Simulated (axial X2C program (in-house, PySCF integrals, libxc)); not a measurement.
**FeN⁻: relativistic diatomic calculation**

System: FeN⁻, single determinant with Ω = 2.
Method: B3LYP, two-component X2C with atomic mean-field Coulomb and Gaunt terms, Fe dyall-acv3z, N dyall-av3z (cores contracted) (axial X2C program (in-house, PySCF integrals, libxc)).

## Input
```
{"zs": [26, 7], "q": -1, "bas": ["dyall-acv3z", "dyall-av3z"], "levels": ["PBE0", "HF", "B3LYP"], "cc": true, "r0": 1.69, "thr": -2.0, "nmax": 90, "npts": 10, "nst": 2, "ntry": 6}
```

The line is the task of a batch: nuclear charges, charge, bases, the levels to run, a first guess of the distance and further settings. This report covers B3LYP with spin-orbit coupling. The log is that of the reference distance 1.598 Å.

The run was one of a batch that the task file lists, launched with:
```bash
python <driver script> task.json out
```

## The program's output
```
two-component X2C + atomic mean field  B3LYP
basis functions 181  fitting functions 949  grid points 5074
iter        total energy     max residual
   1      -1327.136933276     4.81e-02
   2      -1327.138560589     4.21e-03
   3      -1327.138697058     5.71e-03
   4      -1327.138802427     5.65e-03
   5      -1327.138839623     2.03e-03
   6      -1327.138919070     1.21e-03
   7      -1327.138925109     1.89e-04
   8      -1327.138926545     1.25e-04
   9      -1327.138926754     2.86e-05
  10      -1327.138926830     1.60e-05
  11      -1327.138926853     1.06e-05
  12      -1327.138926858     5.03e-06
converged
one-electron -1957.48064747  Coulomb 633.60812193  exact exchange -12.26573764  xc functional -50.92087241  nuclear repulsion 60.26924430  atomic mean-field constant -0.34903556
```

## The points of the curve

| R (Å) | E (hartree) | dipole (D; origin at the first atom, positive when the second is positive) | highest filled (eV) | lowest empty (eV) |
| --- | --- | --- | --- | --- |
| 1.502 | −1327.130246 | −2.54 | 0.27 | 1.88 |
| 1.550 | −1327.136660 | −2.93 | 0.23 | 1.87 |
| 1.598 | −1327.138927 | −3.28 | 0.20 | 1.87 |
| 1.654 | −1327.137639 | −3.62 | 0.18 | 1.86 |
| 1.710 | −1327.133298 | −3.88 | 0.17 | 1.85 |

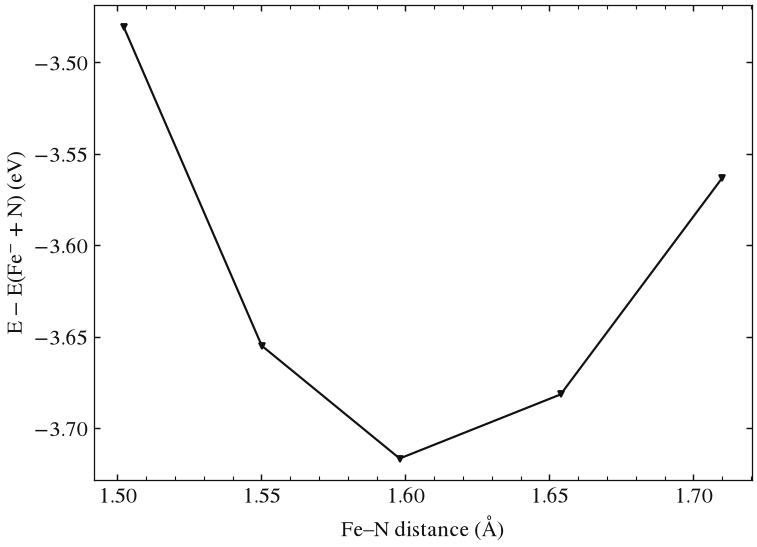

**Figure 1.** Energy at 5 bond lengths, for one set of occupations held fixed; the line joins the points. A polynomial of degree 3 through 5 points gives rₑ = 1.606 Å, ωₑ = 924.6 cm⁻¹ and Bₑ = 0.5832 cm⁻¹. The minimum lies 3.72 eV below Fe⁻ + N, each computed as one determinant at the same level.

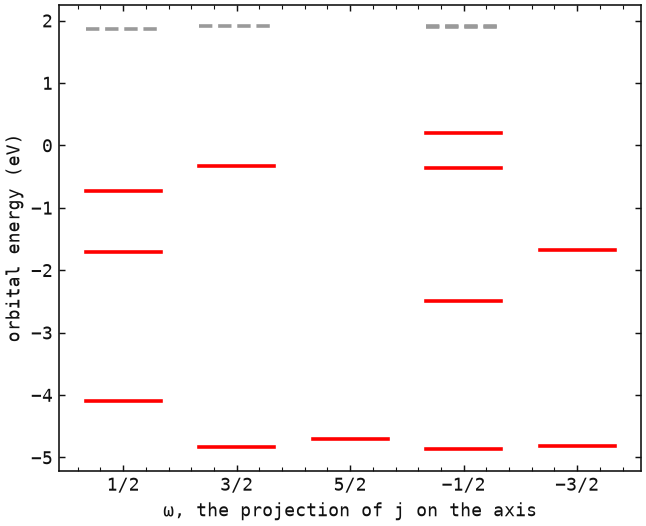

**Figure 2.** Orbital energies near the frontier at 1.60 Å, filled (solid) and empty (dashed). The highest filled spinor (−1/2; 55 % Fe s, 14 % N p) lies at 0.20 eV, the lowest empty one (1/2; 89 % Fe p, 9 % Fe s) at 1.87 eV. A filled level above zero is held only by the finite basis .

## Results in brief

| quantity | value |
| --- | --- |
| outcome | converged; a filled level lies above zero |
| bond length rₑ | 1.606 Å |
| ωₑ | 924.6 cm⁻¹ |
| energy at the minimum | −1327.13897 hartree |
| depth below the fragments | 3.72 eV |
| hardware | 1 thread of Arm Neoverse V2, 24 GiB of memory available, shared host |
| wall time | 6.8 s |
| peak memory | 0.89 GiB |

## Remarks

The highest filled level (B3LYP, up to 0.27 eV) lies above zero. That is common for anions, where the functional's self-interaction leaves the outer electrons unbound; only the finite basis holds them, so such levels depend on it. Limits: 5 of the 10 points asked for were kept.
